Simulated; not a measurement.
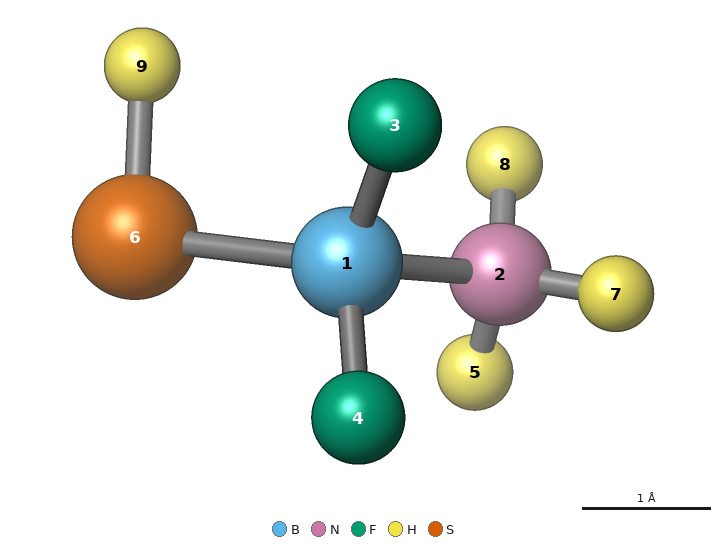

Orthographic view. Distant atoms are faded towards the background colour. Computed geometry: PBE0-D4/def2-TZVP optimisation.

Write a Z-matrix (Å, degrees) in the order of the atom numbers, with these reference atoms: 2 to 1; 3 to 1, 2; 4 to 1, 3, 2; 5 to 2, 1, 4; 6 to 1, 4, 3; 7 to 2, 5, 1; 8 to 2, 5, 7; 9 to 6, 1, 4.

```
B  
N    1   1.667
F    1   1.371   2   103.4
F    1   1.371   3   114.6   2   111.4
H    2   1.015   1   109.6   4    61.1
S    1   1.905   4   111.8   3  -133.3
H    2   1.018   5   109.3   1   120.8
H    2   1.015   5   108.2   7   118.8
H    6   1.342   1    95.4   4   160.2
```

Timing: the PBE0-D4/def2-TZVP run behind this (9 atoms in its input) took 43 s of wall time on 4 threads of Arm Neoverse V2. The host was shared, and the program was a development build.
